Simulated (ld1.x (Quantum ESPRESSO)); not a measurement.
# Bismuth: generating and testing an RRKJ potential

Aim: build the potential from the settings below, then test how well it stands in for the atom: other configurations, scattering, ghost states and the plane-wave cutoff that it needs.

Method: ld1.x (Quantum ESPRESSO) 7.5, PBEsol, scalar-relativistic.

## 1. The design

The settings as typed:

```
element                        : bismuth (Bi, Z = 83)
type                           : norm-conserving RRKJ (Kleinman–Bylander form)
frozen core                    : [Kr] 4d10 4f14
valence charge                 : 23
reference configuration        : 5s2 5p6 5d10 6s1.5 6p3.5
partial waves                  : 5p (bound): rc 1.70 bohr; 5d (bound): rc 1.75 bohr; 5f channel at 0.45 Ry: rc 1.90 bohr; 5s (bound): rc 0.90 bohr
occupied shells without a wave : 6p, 6s
local potential                : the s channel
core correction                : not asked for
```

An earlier all-electron run gives the scale for the radii.

All-electron outer shells of the reference configuration (PBEsol, scalar-relativistic, ld1.x):

```
shell  level (eV)  outermost node (bohr)  outermost maximum (bohr)
   4d     -430.77                   0.19                      0.38
   5s     -158.70                   0.44                      0.77
   4f     -153.53                      –                      0.34
   5p      -96.71                   0.48                      0.86
   5d      -27.88                   0.51                      1.03
   6s      -15.06                   0.98                      1.86
   6p       -4.94                   1.14                      2.44
```

## 2. The generation run

Bi.in reads:

```
 &input
   title='Bi', zed=83., rel=1, dft='PBESOL', iswitch=3,
   config='[Xe] 4f14 5d10 5f-2 6s1.5 6p3.5',
   nld=4, rlderiv=2.05, eminld=-14.0, emaxld=5.0, deld=0.04
 /
 &inputp
   pseudotype=2, tm=.false., rho0=0.001, lloc=0,
   nlcc=.false.,
   file_pseudopw='Bi.UPF', file_wfcaegen='ae.wfc', file_wfcncgen='nc.wfc', file_beta='beta', file_chi='chi'
 /
4
5P  2  1   6.00   0.00  1.70  1.70  0.0
5D  3  2  10.00   0.00  1.75  1.75  0.0
5F  4  3  -2.00   0.45  1.90  1.90  0.0
5S  1  0   2.00   0.00  0.90  0.90  0.0
 &test
   configts(1)='5s2 5p6 5d10 6s1.5 6p3.5'
 /
```

Command:

```sh
ld1.x < Bi.in > Bi.out
```

Output in Bi.out (without the banner and most projector matrices):

```text
     Program LD1 v.7.5
     --------------------------- All-electron run ----------------------------

     Bi
     scalar relativistic calculation

     atomic number is 83.00
     dft =PBESOL   lsd =0 sic =0 latt =0  beta=0.20 tr2=1.0E-14
     Exchange-correlation= PBESOL
                           (   1   4  10   8   0   0   0)
     mesh =1283 r(mesh) = 100.09897 a.u. xmin = -7.00 dx = 0.01250
     1 Ry =  13.60569312 eV, c = 137.03599908

     n l     nl                  e(Ry)          e(Ha)          e(eV)
     1 0     1S 1( 2.00)     -6663.2991     -3331.6496    -90658.8032
     2 0     2S 1( 2.00)     -1197.2770      -598.6385    -16289.7839
     2 1     2P 1( 6.00)     -1024.0587      -512.0293    -13933.0278
     3 0     3S 1( 2.00)      -289.0446      -144.5223     -3932.6526
     3 1     3P 1( 6.00)      -239.5743      -119.7871     -3259.5738
     4 0     4S 1( 2.00)       -66.3674       -33.1837      -902.9740
     4 1     4P 1( 6.00)       -50.1618       -25.0809      -682.4865
     3 2     3D 1(10.00)      -189.9363       -94.9681     -2584.2144
     5 0     5S 1( 2.00)       -11.6640        -5.8320      -158.6974
     5 1     5P 1( 6.00)        -7.1079        -3.5540       -96.7079
     4 2     4D 1(10.00)       -31.6609       -15.8304      -430.7678
     4 3     4F 1(14.00)       -11.2843        -5.6422      -153.5309
     5 2     5D 1(10.00)        -2.0494        -1.0247       -27.8840
     6 0     6S 1( 1.50)        -1.1070        -0.5535       -15.0611
     6 1     6P 1( 3.50)        -0.3632        -0.1816        -4.9419

     final scf error:  4.1E-15 reached in  26 iterations

     Etot =  -43049.773752 Ry,  -21524.886876 Ha, -585722.010685 eV

     Ekin =   48846.469847 Ry,   24423.234923 Ha,  664590.078875 eV
     Encl = -107637.153397 Ry,  -53818.576698 Ha,-1464478.077750 eV
     Eh   =   16518.559162 Ry,    8259.279581 Ha,  224746.446788 eV
     Exc  =    -777.649364 Ry,    -388.824682 Ha,  -10580.458598 eV

     normalization and overlap integrals

     s(1S/1S) =  1.000000  <r> =   0.0158  <r2> =    0.0003  r(max) =   0.0096
     s(2S/2S) =  1.000000  <r> =   0.0665  <r2> =    0.0052  r(max) =   0.0561
     s(2P/2P) =  1.000000  <r> =   0.0606  <r2> =    0.0045  r(max) =   0.0471
     s(3S/3S) =  1.000000  <r> =   0.1716  <r2> =    0.0337  r(max) =   0.1582
     s(3P/3P) =  1.000000  <r> =   0.1738  <r2> =    0.0350  r(max) =   0.1582
     s(4S/4S) =  1.000000  <r> =   0.3771  <r2> =    0.1604  r(max) =   0.3565
     s(4P/4P) =  1.000000  <r> =   0.4027  <r2> =    0.1842  r(max) =   0.3748
     s(3D/3D) =  1.000000  <r> =   0.1575  <r2> =    0.0290  r(max) =   0.1295
     s(5S/5S) =  1.000000  <r> =   0.8305  <r2> =    0.7724  r(max) =   0.7739
     s(5P/5P) =  1.000000  <r> =   0.9477  <r2> =    1.0123  r(max) =   0.8553
     s(4D/4D) =  1.000000  <r> =   0.4226  <r2> =    0.2060  r(max) =   0.3795
     s(4F/4F) =  1.000000  <r> =   0.4410  <r2> =    0.2322  r(max) =   0.3434
     s(5D/5D) =  1.000000  <r> =   1.2325  <r2> =    1.7588  r(max) =   1.0316
     s(6S/6S) =  1.000000  <r> =   2.1571  <r2> =    5.2664  r(max) =   1.8564
     s(6P/6P) =  1.000000  <r> =   2.9954  <r2> =   10.3727  r(max) =   2.4441

     ------------------------ End of All-electron run ------------------------

     --------------------- Generating NC pseudopotential ---------------------

      Generating local pot.: lloc=0, matching radius rcloc =   0.9000

      Wfc   5P  rcut= 1.701  Estimated cut-off energy=       65.06 Ry
      This function has    0 nodes for 0 < r <    1.701

      Wfc   5D  rcut= 1.744  Estimated cut-off energy=       78.24 Ry
      This function has    0 nodes for 0 < r <    1.744

      Wfc   5F  rcut= 1.880  Estimated cut-off energy=       80.54 Ry
      This function has    0 nodes for 0 < r <    1.880

     ------------------- End of pseudopotential generation -------------------

     [... the all-electron block is printed once more ...]


     Computing logarithmic derivative in   2.03894

       Warning: n=2, l=1 expected 0 nodes, found 1
       Setting wfc to zero for this iteration
       (This warning will only be printed once per wavefunction)

     Message from routine run_pseudo:
     Warning: convergence not achieved
     Computing logarithmic derivative in   2.03894
     Computing the partial wave expansion
       no projector for channel:   0
     R is outside the sphere for l=    1 j= 0.00
     R is outside the sphere for l=    2 j= 0.00
     R is outside the sphere for l=    3 j= 0.00

     ---------------------- Testing the pseudopotential ----------------------

     Bi
     scalar relativistic calculation

     atomic number is 83.00   valence charge is 23.00
     dft =PBESOL   lsd =0 sic =0 latt =0  beta=0.20 tr2=1.0E-14
     mesh =1283 r(mesh) = 100.09897 xmin = -7.00 dx = 0.01250

     n l     nl             e AE (Ry)        e PS (Ry)    De AE-PS (Ry)
     1 0     5S   1( 2.00)      -11.66404      -11.66433        0.00028
     2 1     5P   1( 6.00)       -7.10790       -7.10790       -0.00000
     3 2     5D   1(10.00)       -2.04944       -2.04944        0.00000
     2 0     6S   1( 1.50)       -1.10697       -1.13362        0.02665  !
     3 1     6P   1( 3.50)       -0.36322       -0.38486        0.02163  !

     eps = 1.6E-12  iter =201

     Etot =  -43049.773752 Ry,  -21524.886876 Ha, -585722.010685 eV
     Etotps =  -432.163314 Ry,    -216.081657 Ha,   -5879.881435 eV

     Ekin =     132.007483 Ry,      66.003742 Ha,    1796.053309 eV
     Encl =    -891.554366 Ry,    -445.777183 Ha,  -12130.215105 eV
     Ehrt =     353.027757 Ry,     176.513878 Ha,    4803.187321 eV
     Ecxc =     -33.408579 Ry,     -16.704290 Ha,    -454.546874 eV
     Epseu=       7.764391 Ry,       3.882195 Ha,     105.639915 eV

     ---------------------- End of pseudopotential test ----------------------
```

It took 6 s on 1 thread, shared host. This counts the later configuration tests of the new file too.

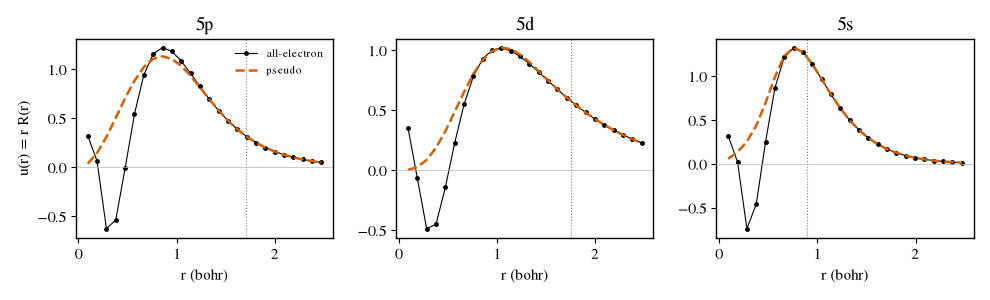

Bound waves of the atom and their pseudo partners (5p, 5d, 5s), with the matching radii dotted. The curves join 26 sampled radii, too few to resolve the innermost nodes.

## 3. Testing the new file in other configurations

Bi.test.in reads:

```
 &input
   title='Bi', zed=83., rel=1, dft='PBESOL', iswitch=2,
   config='[Xe] 4f14 5d10 5f-2 6s1.5 6p3.5'
 /
 &test
   file_pseudo='Bi.UPF', nconf=8,
   configts(1)='5s2 5p6 5d10 6s1.5 6p3.5',
   configts(2)='5s2 5p6 5d10 6s2 6p3',
   configts(3)='5s2 5p6 5d10 6s2 6p2',
   configts(4)='5s2 5p6 5d10 6s2 6p1',
   configts(5)='5s2 5p6 5d10 6s2 6p2.5',
   configts(6)='5s2 5p6 5d9 6s2 6p3',
   configts(7)='5s2 5p5 5d10 6s2 6p3',
   configts(8)='5s2 5p6 5d10 6s2 6p0'
 /
```

Command:

```sh
ld1.x < Bi.test.in > Bi.test.out
```

Bi.test.out, the pseudopotential blocks, each with the warnings that came before it:

```text
     Warning: n=2, l=1 expected 0 nodes, found 1
     ---------------------- Testing the pseudopotential ----------------------

     Bi
     scalar relativistic calculation

     atomic number is 83.00   valence charge is 23.00
     dft =PBESOL   lsd =0 sic =0 latt =0  beta=0.20 tr2=1.0E-14
     mesh =1283 r(mesh) = 100.09897 xmin = -7.00 dx = 0.01250

     n l     nl             e AE (Ry)        e PS (Ry)    De AE-PS (Ry)
     1 0     5S   1( 2.00)      -11.66404      -11.66433        0.00028
     2 1     5P   1( 6.00)       -7.10790       -7.10790       -0.00000
     3 2     5D   1(10.00)       -2.04944       -2.04944        0.00000
     2 0     6S   1( 1.50)       -1.10697       -1.13362        0.02665  !
     3 1     6P   1( 3.50)       -0.36322       -0.38486        0.02163  !

     eps = 5.2E-15  iter =130

     Etot =  -43049.773752 Ry,  -21524.886876 Ha, -585722.010685 eV
     Etotps =  -432.163314 Ry,    -216.081657 Ha,   -5879.881435 eV

     Ekin =     132.007483 Ry,      66.003742 Ha,    1796.053309 eV
     Encl =    -891.554366 Ry,    -445.777183 Ha,  -12130.215105 eV
     Ehrt =     353.027757 Ry,     176.513878 Ha,    4803.187321 eV
     Ecxc =     -33.408579 Ry,     -16.704290 Ha,    -454.546874 eV
     Epseu=       7.764391 Ry,       3.882195 Ha,     105.639915 eV

     ---------------------- End of pseudopotential test ----------------------

     ---------------------- Testing the pseudopotential ----------------------

     Bi
     [...]
     n l     nl             e AE (Ry)        e PS (Ry)    De AE-PS (Ry)
     1 0     5S   1( 2.00)      -11.59855      -11.60142        0.00288
     2 1     5P   1( 6.00)       -7.04292       -7.04551        0.00258
     3 2     5D   1(10.00)       -1.98891       -1.99124        0.00234
     2 0     6S   1( 2.00)       -1.06829       -1.09593        0.02764  !
     3 1     6P   1( 3.00)       -0.33788       -0.35951        0.02163  !

     eps = 8.5E-15  iter =179

     Etot =  -43050.142242 Ry,  -21525.071121 Ha, -585727.024246 eV
     Etotps =  -432.534629 Ry,    -216.267315 Ha,   -5884.933432 eV
     dEtot_ae =      -0.368490 Ry
     dEtot_ps =      -0.371315 Ry,   Delta E=       0.002825 Ry

     [...]
     ---------------------- End of pseudopotential test ----------------------

     Warning: convergence not achieved
     ---------------------- Testing the pseudopotential ----------------------

     Bi
     [...]
     n l     nl             e AE (Ry)        e PS (Ry)    De AE-PS (Ry)
     1 0     5S   1( 2.00)      -12.19871      -12.21870        0.01999  !
     2 1     5P   1( 6.00)       -7.64299       -7.66250        0.01951  !
     3 2     5D   1(10.00)       -2.58642       -2.60437        0.01795  !
     2 0     6S   1( 2.00)       -1.63122       -1.67224        0.04102  !
     3 1     6P   1( 2.00)       -0.84393       -0.87949        0.03556  !

     eps = 8.1E-13  iter =201

     Etot =  -43049.558003 Ry,  -21524.779002 Ha, -585719.075275 eV
     Etotps =  -431.921545 Ry,    -215.960773 Ha,   -5876.591995 eV
     dEtot_ae =       0.215749 Ry
     dEtot_ps =       0.241769 Ry,   Delta E=      -0.026021 Ry

     [...]
     ---------------------- End of pseudopotential test ----------------------

     Warning: convergence not achieved
     ---------------------- Testing the pseudopotential ----------------------

     Bi
     [...]
     n l     nl             e AE (Ry)        e PS (Ry)    De AE-PS (Ry)
     1 0     5S   1( 2.00)      -12.89274      -12.93115        0.03842  !
     2 1     5P   1( 6.00)       -8.33647       -8.37407        0.03760  !
     3 2     5D   1(10.00)       -3.27427       -3.30794        0.03367  !
     2 0     6S   1( 2.00)       -2.26423       -2.31853        0.05430  !
     3 1     6P   1( 1.00)       -1.41348       -1.46375        0.05026  !

     eps = 8.2E-13  iter =201

     Etot =  -43048.434196 Ry,  -21524.217098 Ha, -585703.785100 eV
     Etotps =  -430.754400 Ry,    -215.377200 Ha,   -5860.712178 eV
     dEtot_ae =       1.339556 Ry
     dEtot_ps =       1.408914 Ry,   Delta E=      -0.069359 Ry

     [...]
     ---------------------- End of pseudopotential test ----------------------

     Warning: convergence not achieved
     ---------------------- Testing the pseudopotential ----------------------

     Bi
     [...]
     n l     nl             e AE (Ry)        e PS (Ry)    De AE-PS (Ry)
     1 0     5S   1( 2.00)      -11.88495      -11.89632        0.01137  !
     2 1     5P   1( 6.00)       -7.32933       -7.34033        0.01100  !
     3 2     5D   1(10.00)       -2.27438       -2.28460        0.01022  !
     2 0     6S   1( 2.00)       -1.33907       -1.37352        0.03444  !
     3 1     6P   1( 2.50)       -0.58131       -0.60989        0.02858  !

     eps = 1.0E-12  iter =201

     Etot =  -43049.913437 Ry,  -21524.956718 Ha, -585723.911193 eV
     Etotps =  -432.293170 Ry,    -216.146585 Ha,   -5881.648207 eV
     dEtot_ae =      -0.139685 Ry
     dEtot_ps =      -0.129855 Ry,   Delta E=      -0.009829 Ry

     [...]
     ---------------------- End of pseudopotential test ----------------------

     Warning: convergence not achieved
     ---------------------- Testing the pseudopotential ----------------------

     Bi
     [...]
     n l     nl             e AE (Ry)        e PS (Ry)    De AE-PS (Ry)
     1 0     5S   1( 2.00)      -12.63842      -12.63399       -0.00443
     2 1     5P   1( 6.00)       -8.05733       -8.05660       -0.00072
     3 2     5D   1( 9.00)       -2.93266       -2.93371        0.00105
     2 0     6S   1( 2.00)       -1.79644       -1.83370        0.03726  !
     3 1     6P   1( 3.00)       -0.94550       -0.98235        0.03685  !

     eps = 5.0E-12  iter =201

     Etot =  -43047.693862 Ry,  -21523.846931 Ha, -585693.712342 eV
     Etotps =  -430.083234 Ry,    -215.041617 Ha,   -5851.580499 eV
     dEtot_ae =       2.079890 Ry
     dEtot_ps =       2.080080 Ry,   Delta E=      -0.000191 Ry

     [...]
     ---------------------- End of pseudopotential test ----------------------

     Warning: convergence not achieved
     ---------------------- Testing the pseudopotential ----------------------

     Bi
     [...]
     n l     nl             e AE (Ry)        e PS (Ry)    De AE-PS (Ry)
     1 0     5S   1( 2.00)      -12.77025      -12.78270        0.01244  !
     2 1     5P   1( 5.00)       -8.16696       -8.18468        0.01772  !
     3 2     5D   1(10.00)       -3.00454       -3.00422       -0.00032
     2 0     6S   1( 2.00)       -1.80987       -1.84824        0.03837  !
     3 1     6P   1( 3.00)       -0.94977       -0.98850        0.03872  !

     eps = 4.2E-11  iter =201

     Etot =  -43042.558056 Ry,  -21521.279028 Ha, -585623.836137 eV
     Etotps =  -424.931495 Ry,    -212.465748 Ha,   -5781.487520 eV
     dEtot_ae =       7.215696 Ry
     dEtot_ps =       7.231819 Ry,   Delta E=      -0.016123 Ry

     [...]
     ---------------------- End of pseudopotential test ----------------------

     Warning: convergence not achieved
     ---------------------- Testing the pseudopotential ----------------------

     Bi
     [...]
     n l     nl             e AE (Ry)        e PS (Ry)    De AE-PS (Ry)
     1 0     5S   1( 2.00)      -13.65993      -13.71924        0.05932  !
     2 1     5P   1( 6.00)       -9.10248       -9.16045        0.05797  !
     3 2     5D   1(10.00)       -4.03087       -4.08140        0.05053  !
     2 0     6S   1( 2.00)       -2.94625       -3.01492        0.06866  !
     3 1     6P   1( 0.00)       -2.02801       -2.09486        0.06685  !

     eps = 1.4E-12  iter =201

     Etot =  -43046.717493 Ry,  -21523.358746 Ha, -585680.428159 eV
     Etotps =  -428.978499 Ry,    -214.489249 Ha,   -5836.549809 eV
     dEtot_ae =       3.056259 Ry
     dEtot_ps =       3.184816 Ry,   Delta E=      -0.128556 Ry

     [...]
     ---------------------- End of pseudopotential test ----------------------
```

The tests as a table, with energies relative to 5s2 5p6 5d10 6s1.5 6p3.5. A star marks tests that logged a warning. The frozen-core shift comes from a second all-electron run, not shown, with the core orbitals held at their reference shape; it is that run's ΔE less the relaxed one.

```tsv
valence configuration	charge	ΔE all-electron (eV)	error AE − PS (meV)	frozen-core shift (meV)
5s2 5p6 5d10 6s2 6p3	0	-5.014	+38	-0.5
5s2 5p6 5d10 6s2 6p2 *	+1	2.935	-354	+2.5
5s2 5p6 5d10 6s2 6p1 *	+2	18.226	-944	+8.6
5s2 5p6 5d10 6s2 6p2.5 *	+0.5	-1.901	-134	+0.6
5s2 5p6 5d9 6s2 6p3 *	+1	28.298	-2.6	+1.8
5s2 5p5 5d10 6s2 6p3 *	+1	98.175	-219	+115
5s2 5p6 5d10 6s2 6p0 *	+3	41.583	-1749	+18
```

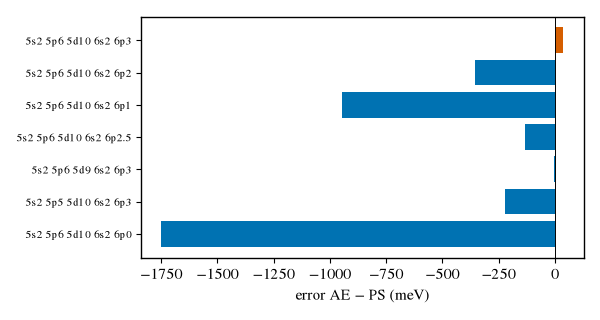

Error of the potential in each test configuration.

## 4. Does it scatter like the atom?

Taken from the files of the generation run. The phase is arctan(r·u′/u) with u = r·R, unwrapped, with energies in Ry. A pole is an energy at which the radial function vanishes at the test radius. The pseudo phase is shifted by a multiple of π to meet the all-electron one at the reference energy. Levels narrower than the energy grid can be missing from the poles. Where the grid stepped over a known ghost or core level, its pole and its step of π were put in at the level's energy. The last column is the largest difference on the grid between −1 and +1 Ry.

```tsv
channel	radius (bohr)	reference (Ry)	poles AE	poles PS	window around the reference with phases within 0.05 rad (Ry)	largest difference near zero (rad)
s	2.04	-11.66	-11.64, 2.75	-11.64, 2.54	below -1.7	0.045
p	2.04	-7.11	-7.00	-7.00	below -0.6	0.181
d	2.04	-2.05	-1.49	-1.49	the whole range	0.001
f	2.04	0.45	-11.28, 4.29	4.37	above -11.3	0.000
```

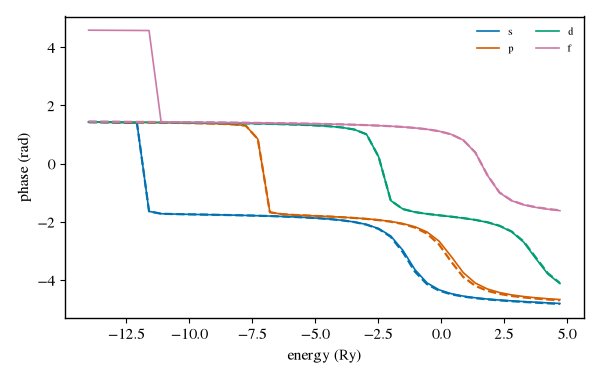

Phases by channel: all-electron solid, pseudo dashed.

## 5. Cutoff and ghost test in a Bessel basis

This step uses the generator's waves and projectors in a separate script. Basis: spherical Bessel functions vanishing at 20 bohr, q² up to the cutoff; potential fixed at the reference.

All-electron valence levels (Ry): 5p -7.1079, 6p -0.3632, 5d -2.0494, 5s -11.6640, 6s -1.1070. The lowest levels of each channel (Ry) by cutoff; the last column sums, over occupied levels, occupation times the distance from the level at 400 Ry. A positive value at high cutoff is not a bound level.

```
cutoff (Ry)     p #1     p #2     d #1    f #1      s #1     s #2  Σ f·Δε (mRy)
          8  -4.0081  -0.1111  -0.3313  0.1090   -9.0615  -0.6871       42613.9
         15  -6.0495  -0.2556  -1.0369  0.1090   -9.2072  -0.7686       22390.5
         25  -6.9437  -0.3606  -1.7598  0.1090   -9.8555  -0.8200        8055.2
         40  -7.1063  -0.3721  -2.0374  0.1090  -11.0885  -1.0026        1523.1
         55  -7.1079  -0.3770  -2.0494  0.1090  -11.4895  -1.0940         437.1
         90  -7.1079  -0.3836  -2.0495  0.1090  -11.5505  -1.1167         257.3
        120  -7.1079  -0.3846  -2.0495  0.1090  -11.6141  -1.1237         116.1
        180  -7.1079  -0.3847  -2.0495  0.1090  -11.6595  -1.1329          10.9
        230  -7.1079  -0.3848  -2.0495  0.1090  -11.6608  -1.1331           7.7
        260  -7.1079  -0.3849  -2.0495  0.1090  -11.6627  -1.1333           3.6
        300  -7.1079  -0.3849  -2.0495  0.1090  -11.6640  -1.1335           0.5
        400  -7.1079  -0.3849  -2.0495  0.1090  -11.6642  -1.1336           0.0
```

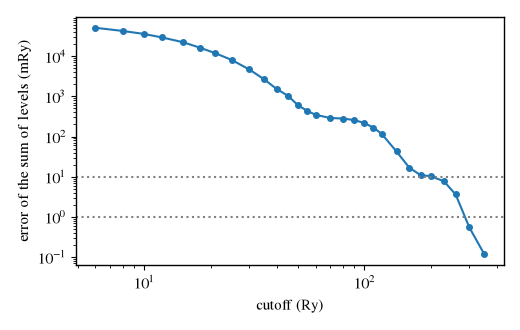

Occupation-weighted error of the valence levels against the cutoff; the dotted lines mark 10 and 1 mRy.

The sum stays within 10 mRy from 230 Ry and within 1 mRy from 300 Ry. The sum leaves out empty levels, which can need more. Ghost test: no level below the all-electron spectrum of its channel (p, d, f, s tested).

## 6. Outcome

| quantity | value |
| --- | --- |
| cutoffs for 10 and 1 mRy, occupied levels | 230 Ry and 300 Ry |
| bound ghosts | none found |
| largest miss of a reference level | 363 meV (6s) |
| largest test error (AE − PS) | -1749 meV, for 5s2 5p6 5d10 6s2 6p0 (one of 7 tests with a warning) |
| largest phase difference near zero energy, channels read | 0.181 rad |

**Reading.** Already in the reference configuration the 6s level is off by 363 meV; it has no partial wave or projector of its own. The worst unpolarised test, 5s2 5p6 5d10 6s2 6p0, is off by 1749 meV on 41.6 eV; by total energies transferability rates as poor. Freezing the core alone would shift it much less, so the error comes from the pseudisation. It counts as very hard, with 230 Ry needed at the looser tolerance. The slowest occupied level is 5s: taken alone it needs 300 Ry to come within 1 mRy, against 180 Ry for 6s. It is free of bound ghosts as far as tested. Near zero energy the largest phase difference among the channels read is 0.18 rad, in the p channel. Note that the frozen 4f shell (-154 eV) lies hardly deeper, if at all, than the valence 5s shell (-159 eV).
